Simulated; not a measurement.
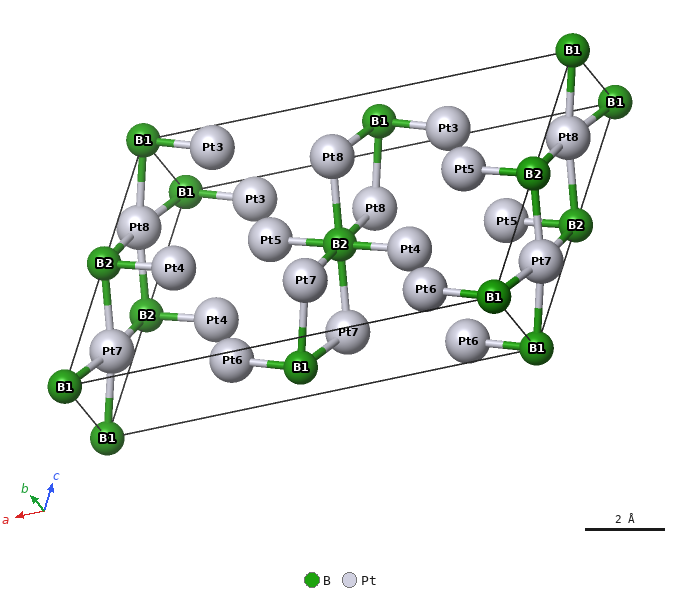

Fig. 1: The input geometry (ball-and-stick view of the cell 2 times as large as that of the calculation, set on its symmetry axes, seen at an oblique angle; atoms are numbered from 1 in the order of the input). An atom can appear more than once, as a periodic image. Near neighbours in the periodic cell (some may lie outside the picture): B has 6 Pt at 2.00 to 2.28 Å; Pt has 1 B at 2.00 Å; Pt has 4 B at 2.27 to 2.28 Å.

**Band-structure calculation of Pt₃B**

System: Pt₃B (C2/m, 8 atoms in the cell).
Method: DFT PBE, scalar-relativistic, plane waves, PAW, no spin polarisation.

The structure was made by a generator, so it may or may not be a known phase. Figures and captions count atoms from 1; the log counts them from 0 in places.

## The input
```yaml
crystal:
  lattice:
    - [5.9168966, -1.4113961, 0.0]
    - [5.9168966, 1.4113961, 0.0]
    - [-2.1672502, 0.0, 6.7758258]
  atoms:
    - { symbol: B, position: [0.0, 0.0, 0.0] }
    - { symbol: B, position: [0.0, 0.0, 0.5] }
    - { symbol: Pt, position: [0.822444, 0.822444, 0.906107] }
    - { symbol: Pt, position: [0.822525, 0.822525, 0.416378] }
    - { symbol: Pt, position: [0.177475, 0.177475, 0.583622] }
    - { symbol: Pt, position: [0.177556, 0.177556, 0.093893] }
    - { symbol: Pt, position: [0.484392, 0.484392, 0.242836] }
    - { symbol: Pt, position: [0.515608, 0.515608, 0.757164] }
basis:
  ecutwfc: 420
kpoints:
  mp_grid: { grid: [14, 14, 6] }
  band_path:
    path:
      - [[0.0, 0.0, 0.0], [-0.26568019, 0.26568019, 0.0]]
      - [[-0.73431981, -0.26568019, 0.0], [-0.5, -0.5, 0.0], [0.0, 0.0, 0.0], [-0.5, -0.5, 0.5], [-0.74226599, -0.25773401, 0.5]]
      - [[-0.25773401, 0.25773401, 0.5], [0.0, 0.0, 0.5], [0.0, 0.0, 0.0]]
      - [[-0.5, 0.0, 0.5], [0.0, 0.0, 0.0], [-0.5, 0.0, 0.0]]
    npoints: 14
hamiltonian:
  xc: pbe
scf:
  occupations: { method: gaussian, width: 0.1 }
  n_extra_bands: 20
output:
  forces: true
  stress: true
  eigenvalues: true
  populations: true
  dos: { projected: true, de: 0.02, nscf_kmesh: { grid: [17, 17, 8] } }
  bader: true
```

Machine: 4 threads of Arm Neoverse V2, 24 GiB of memory available, shared host.

Launch command:
```bash
dft run input.yaml --threads 4 --pin off --max-ram 8192MiB --backend cpu --events-out ev --progress --plain --runs-dir out
```

## The program's output
```
basis.fft_grid_basis auto: the FFT boxes are laid along the combinations [[1, -1, 0], [0, 1, 0], [0, 0, 1]] of the cell's own vectors, 2.823, 6.083 and 7.114 Å long. The dense box has 20×45×48 points. Along the cell's own vectors, as sized, it would have 45×45×48, 2.25 times as many. Of the 4 symmetry operations that the crystal satisfies within crystal.symmetry.tolerance (time reversal apart; of a slab, those that keep its plane) the dense box along the cell's own vectors carries 4, and the one as laid loses 2 of those. basis.fft_grid_basis: typed keeps the cell's own vectors: state it where this run's energies or levels are differenced outside the engine with another run's, or held beside a run that keeps those vectors.
scf.n_extra_bands = 20 over 57 filled bands (N_el = 114.0): the run solves 77 bands
Engine: dft, aarch64-unknown-linux-gnu
Pseudopotentials: kind: paw
Pseudopotential: B, paw, valence charge 3, recommended cutoff 420 eV (normal), B.paw
Pseudopotential: Pt, paw, valence charge 18, recommended cutoff 420 eV (normal), Pt.paw
Functional definition: PBE
  parameter kappa = 0.804
  parameter beta = 0.06672455060314922
  exchange = pbe_x(kappa = kappa, mu = beta*pi^2/3)
  correlation = pbe_c(beta = beta)
Crystal: 8 atoms, lattice volume = 113.171 Å³
Basis set: ecut = 420 eV, 2215 PW (Γ), FFT grids on a1−a2, a2, a3, exchange–correlation on 40×90×96 points (8 copies of the dense FFT grid, shifted against one another)
Bands: 77, of which v1, the nominal top of the filled ones, is band 57 counted from 1 (56 counted from 0)
Symmetry: 4 space group operations
Space group: C2/m (ITA 12), of the structure as read, at distance tolerance 4.8e-5 Å
k-points: 324 of 1176
Non-local potential: B, projectors of the file, l = 0: 2, l = 1: 2, l = 2: 1
Non-local potential: Pt, projectors of the file, l = 0: 3, l = 1: 2, l = 2: 2, l = 3: 1
PAW form: soft (Blöchl's): semilocal exchange-correlation on the pseudo side does not see the compensation charge
PAW one-centre angular grid: B, 110 points (default); XC on 64 Gauss nodes
PAW one-centre angular grid: Pt, 590 points (default); XC on 64 Gauss nodes
Initial density: superposition of atomic densities (neutral atoms: chi_scale 0, normalization atom), corrected by the library's trained network
Initial wavefunctions: pseudopotential atomic-orbital guess
Functional: x = pbe(κ = 0.804, μ = 0.2195149727645171), c = pbe(β = 0.06672455060314922)
SCF iter   1: F=—  HF=-75450.564248 eV  |F-HF|=—  |Δ(HF+E_count)|=         —  Δρ=6.30e-3  dr2=5.57e-2  ethr=1.77e-3  ⟨swp⟩=5.3  Hψ=90814  notcnv=0  defer=1166
preconditioner: auto → Kerker (q_TF=auto, 2.732 Å⁻¹)  [metal: Δε(μ)=0.001 eV  Ē_g=11.036 eV  σ=0.100 eV  W_gap=0.01  n_scr=36 (ndim 8)  ℏωp=28.4 eV  f_vac=0.000  D(μ)=3.47/eV (n_scr^D=20)]
SCF iter   2: F=—  HF=-75450.561172 eV  |F-HF|=—  |Δ(HF+E_count)|=   3.08e-3  Δρ=3.46e-3  dr2=2.29e-2  ethr=4.88e-5  ⟨swp⟩=1.5  Hψ=30265  notcnv=0  defer=1567
SCF iter   3: F=—  HF=-75450.557885 eV  |F-HF|=—  |Δ(HF+E_count)|=   3.29e-3  Δρ=5.72e-4  dr2=1.33e-3  ethr=2.01e-5  ⟨swp⟩=2.5  Hψ=30674  notcnv=0  defer=1567
SCF iter   4: F=—  HF=-75450.557665 eV  |F-HF|=—  |Δ(HF+E_count)|=   2.20e-4  Δρ=1.65e-4  dr2=2.69e-5  ethr=1.17e-6  ⟨swp⟩=2.3  Hψ=30489  notcnv=0  defer=1567
SCF iter   5: F=—  HF=-75450.557670 eV  |F-HF|=—  |Δ(HF+E_count)|=   4.96e-6  Δρ=4.17e-5  dr2=4.31e-6  ethr=2.36e-8  ⟨swp⟩=2.4  Hψ=35984  notcnv=0  defer=1567
SCF iter   6: F=—  HF=-75450.557670 eV  |F-HF|=—  |Δ(HF+E_count)|=   3.61e-7  Δρ=1.05e-5  dr2=1.63e-7  ethr=3.78e-9  ⟨swp⟩=2.4  Hψ=29027  notcnv=0  defer=1567
SCF iter   7: F=-75450.557670 eV  HF=-75450.557670 eV  |F-HF|=3.55e-9  |Δ(HF+E_count)|=   1.02e-8  Δρ=2.63e-6  dr2=1.03e-8  ethr=8.77e-11  ⟨swp⟩=9.4  Hψ=108441  notcnv=0
SCF 1 converged in 7 iterations: F = -75450.557670 eV  dr2 = 1.03e-8
  greatest PAW one-centre occupation: 1.000 electrons in one spin orbital (limit 2), on the Pt atom at site 4 (counted from 0), in its partial waves of l = 0
```

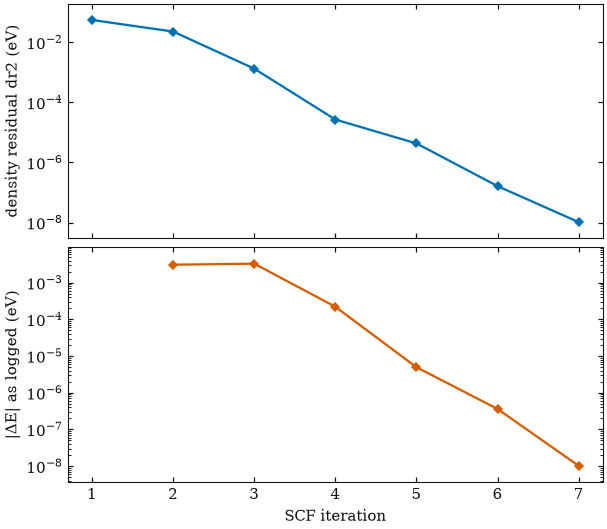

Fig. 2: Convergence of the self-consistent field: density residual dr2 and size of the energy change against the SCF iteration. The residual falls at every step.

```
NSCF: frozen V_eff on 130 k-points
NSCF: frozen V_eff on 621 k-points
SCF converged after 7 iterations
Free energy (F): -75450.557670 eV
Harris-Foulkes:  -75450.557670 eV  (|F-HF|=3.55e-9)
Internal energy: -75450.540243 eV  (E = F + TS)
E sigma→0 (E₀):  -75450.548956 eV
Entropy (-TS):   -0.017427 eV (-2.178 meV/atom)
Fermi energy:    19.752247 eV
--- Per-component energies (eV) ---
  E_band       = -1091.543422
  E_kinetic    = 3920.779485
  E_local      = -10269.020929  (includes V_loc(G=0)·N_el)
  E_nonlocal   = 1224.161743
  E_hartree    = 3830.540334
  E_xc         = -1633.535837
  E_vxc        = -1891.377990  (∫ρ·V_xc dr)
  E_paw        = -56881.949663  (= ΣΔE_a)
  E_vpaw       = -1737.170800  (= ΣTr[D̂ρ^β])
  E_aug_tail   = 0.001211  (compensation charges beyond the density's cutoff)
  E_ewald      = -15641.516587
  E_smearing   = -0.017427  (= −TS)
  E_closure    = -0.000000  (closes the sum)
  Σ components = -75450.557670   (vs F -75450.557670, Δ=0.00e0)
--- Forces (eV/Å), atoms counted from 1 ---
  atom   1  B      0.00000000     0.00000000     0.00000000
  atom   2  B      0.00000000     0.00000000     0.00000000
  atom   3  Pt     0.00150147     0.00000000     0.00016053
  atom   4  Pt    -0.00031428     0.00000000    -0.00090042
  atom   5  Pt     0.00031428     0.00000000     0.00090042
  atom   6  Pt    -0.00150147     0.00000000    -0.00016053
  atom   7  Pt     0.00006378     0.00000000    -0.00011165
  atom   8  Pt    -0.00006378     0.00000000     0.00011165
  max |Σ_I F_I| component: 2.17e-19 eV/Å
--- Stress (GPa, compression-positive) ---
        0.004831       0.000000       0.004893
        0.000000      -0.005936       0.000000
        0.004893       0.000000      -0.007753
  P = ⅓ Tr σ = -0.0030 GPa (-0.030 kbar)
--- Band table (eV; the first three rows and the last of 324) ---
  k-point 0: bands = ["-78.8935", "-78.8932", "-78.7157", "-78.7037", "-78.5970", "-78.5897", "-33.3568", "-33.3190", "-33.2598", "-33.1927", "-33.1210", "-33.1154", "-33.1133", "-33.1036", "-32.9232", "-32.8935", "-32.8103", "-32.8041", "-32.7533", "-32.7420", "-32.6787", "-32.6597", "-32.6266", "-32.6099", "7.9501", "10.3891", "11.4448", "12.4914", "12.6703", "13.7803", "13.9300", "14.0415", "14.0657", "14.4242", "15.0172", "15.1985", "15.2078", "15.8340", "16.1252", "16.1750", "16.2321", "16.4381", "16.5889", "16.7967", "16.9205", "17.0498", "17.1059", "17.1923", "17.3970", "17.5142", "17.6938", "17.8962", "18.0382", "18.1526", "18.1672", "18.4967", "18.9510", "19.0073", "19.1245", "19.3925", "21.0125", "22.0962", "23.4591", "23.9661", "25.9353", "26.9360", "27.4764", "27.5118", "29.6492", "30.2518", "30.9479", "31.5186", "31.9159", "32.2875", "32.6902", "33.2632", "33.4854"]
  k-point 1: bands = ["-78.8935", "-78.8932", "-78.7157", "-78.7037", "-78.5969", "-78.5897", "-33.3563", "-33.3225", "-33.2555", "-33.1945", "-33.1202", "-33.1153", "-33.1135", "-33.1044", "-32.9209", "-32.8951", "-32.8072", "-32.8040", "-32.7535", "-32.7458", "-32.6768", "-32.6593", "-32.6268", "-32.6112", "8.0469", "9.9958", "11.8183", "12.5295", "12.7447", "13.7607", "13.8927", "13.9394", "14.0763", "14.4135", "15.0530", "15.2079", "15.2829", "15.7846", "15.9682", "16.0334", "16.1617", "16.3649", "16.5286", "16.7503", "16.7810", "16.9774", "17.1390", "17.1662", "17.4041", "17.5660", "17.8382", "18.0074", "18.0088", "18.0705", "18.2895", "18.8205", "19.0401", "19.1776", "19.2094", "19.3784", "21.1118", "22.0423", "23.0812", "24.1126", "26.1784", "26.6615", "26.7786", "27.5935", "29.7992", "30.0764", "30.9869", "31.4559", "31.8910", "32.6396", "33.1663", "33.4740", "33.6113"]
  k-point 2: bands = ["-78.8934", "-78.8933", "-78.7157", "-78.7037", "-78.5969", "-78.5897", "-33.3550", "-33.3291", "-33.2469", "-33.1990", "-33.1183", "-33.1149", "-33.1139", "-33.1063", "-32.9151", "-32.8998", "-32.8037", "-32.7997", "-32.7544", "-32.7540", "-32.6729", "-32.6586", "-32.6274", "-32.6140", "8.3307", "9.3632", "12.3319", "12.6864", "12.9128", "13.6121", "13.7366", "13.9116", "13.9768", "14.3718", "15.1402", "15.3233", "15.5022", "15.5732", "15.7723", "15.9442", "16.0157", "16.1883", "16.2474", "16.3085", "16.7495", "17.0706", "17.1227", "17.3055", "17.3814", "17.7563", "17.8164", "17.8784", "17.9542", "18.1696", "18.6806", "19.1078", "19.3469", "19.3873", "19.4271", "19.5813", "21.2709", "21.8852", "22.6794", "24.5438", "24.9482", "25.9921", "27.2221", "27.8983", "29.6024", "29.6726", "31.0837", "31.1702", "32.2755", "32.9522", "33.8008", "33.9568", "34.0910"]
  k-point 323: bands = ["-78.8934", "-78.8933", "-78.7157", "-78.7037", "-78.5970", "-78.5896", "-33.3390", "-33.3336", "-33.2677", "-33.1932", "-33.1146", "-33.1144", "-33.1134", "-33.1012", "-32.9169", "-32.9087", "-32.8030", "-32.8002", "-32.7548", "-32.7546", "-32.6709", "-32.6579", "-32.6279", "-32.6111", "8.9419", "9.0258", "11.8495", "12.1606", "12.9711", "13.0370", "13.7250", "13.8679", "14.6846", "14.7345", "15.2566", "15.3283", "15.5512", "15.6008", "15.7573", "15.7696", "15.9846", "16.1138", "16.3506", "16.6710", "16.7809", "16.8247", "17.1286", "17.4894", "17.6096", "17.6311", "17.7789", "17.7892", "18.1003", "18.3031", "18.6814", "18.8311", "18.9854", "19.0277", "19.1203", "19.3134", "22.3529", "23.0399", "24.6393", "24.9220", "25.0803", "25.0847", "26.7449", "26.9574", "28.4126", "29.1121", "29.7776", "30.0315", "32.3708", "32.4384", "33.4072", "33.6193", "34.4787"]
--- Löwdin populations: 8 sites ---
  site symbol       q [e]
     0      B      3.6804
     1      B      3.6900
     2     Pt     17.7426
     3     Pt     17.7448
     4     Pt     17.7448
     5     Pt     17.7426
     6     Pt     17.4905
     7     Pt     17.4905
  spilling = 0.005910 (of n_electrons = 114.000000)
--- Bader charges: 8 sites ---
  site symbol  charge [e]  shift [e]
     0      B      0.4969     0.0098
     1      B      0.4978     0.0097
     2     Pt     -0.1955     0.0037
     3     Pt     -0.2161     0.0035
     4     Pt     -0.2161     0.0035
     5     Pt     -0.1955     0.0037
     6     Pt     -0.0857     0.0025
     7     Pt     -0.0857     0.0025
  estimated error of the sums over rays = 6.0e-4 e
```

## File bader_charges.tsv
```
# site	symbol	x_ang	y_ang	z_ang	partial_charge_e	electrons	volume_ang3	relative_density_drop	shared_charge_e	partial_wave_shift_e
# quadrature_error_electrons = 6.0e-4
0	B	0.0000	0.0000	0.0000	0.49693	4.50307	5.60	-	0.49693	0.00977
1	B	-1.0836	0.0000	3.3879	0.49779	4.50221	5.55	-	0.49779	0.00969
2	Pt	7.7689	0.0000	6.1396	-0.19549	78.19549	17.32	-	-0.19549	0.00370
3	Pt	8.8312	0.0000	2.8213	-0.21613	78.21613	17.21	-	-0.21613	0.00353
4	Pt	0.8353	0.0000	3.9545	-0.21611	78.21611	17.21	-	-0.21611	0.00353
5	Pt	1.8977	0.0000	0.6362	-0.19550	78.19550	17.32	-	-0.19550	0.00370
6	Pt	5.2059	0.0000	1.6454	-0.08574	78.08574	16.48	-	-0.08574	0.00250
7	Pt	4.4606	0.0000	5.1304	-0.08573	78.08573	16.48	-	-0.08573	0.00250
```

## File populations.tsv
```
# site	symbol	l	j	q
# orbitals = lowdin
# n_electrons = 114.000000
# spilling = 0.005910
0	B	0_2S	-	1.113585
0	B	1_2P	-	2.566787
1	B	0_2S	-	1.113426
1	B	1_2P	-	2.576527
2	Pt	0_5S	-	1.973302
2	Pt	0_6S	-	0.852535
2	Pt	1_5P	-	5.986783
2	Pt	2_5D	-	8.930019
3	Pt	0_5S	-	1.972369
3	Pt	0_6S	-	0.872318
3	Pt	1_5P	-	5.986690
3	Pt	2_5D	-	8.913438
4	Pt	0_5S	-	1.972369
4	Pt	0_6S	-	0.872318
4	Pt	1_5P	-	5.986690
4	Pt	2_5D	-	8.913438
5	Pt	0_5S	-	1.973302
5	Pt	0_6S	-	0.852535
5	Pt	1_5P	-	5.986783
5	Pt	2_5D	-	8.930019
6	Pt	0_5S	-	1.964830
6	Pt	0_6S	-	0.656222
6	Pt	1_5P	-	5.987250
6	Pt	2_5D	-	8.882230
7	Pt	0_5S	-	1.964830
7	Pt	0_6S	-	0.656222
7	Pt	1_5P	-	5.987250
7	Pt	2_5D	-	8.882230
```

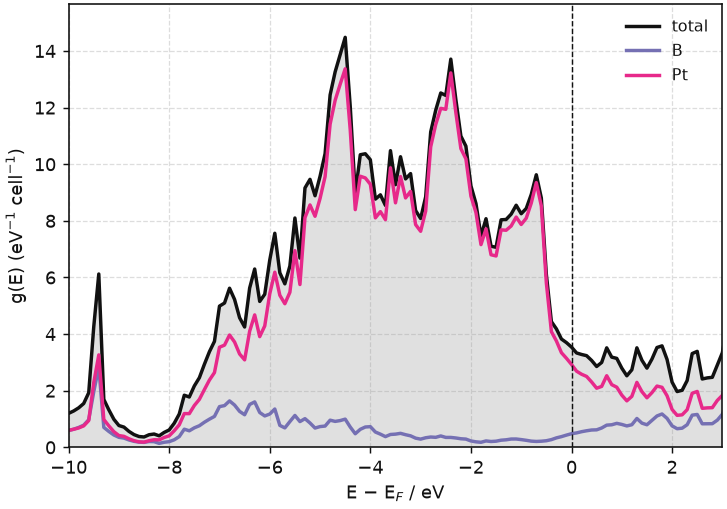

Fig. 3: Density of states (projected on Löwdin-orthogonalised atomic shells), with energies from the Fermi level. There are states at the Fermi level: a metal at this level of theory.

## Results in brief

- outcome: converged
- space group (tolerance 0.01 Å): C2/m (12)
- electrons treated: 114
- free energy: −75450.5577 eV
- Fermi energy: 19.752 eV
- gap on the k-point mesh: none (metallic)
- pressure: 0.00 GPa
- largest force (length of the vector): 0.002 eV/Å
- wall time: 2.1 min (CPU time 8.2 min)
- peak memory: 3.2 GiB

Spin–orbit coupling is left out, which matters for Pt.
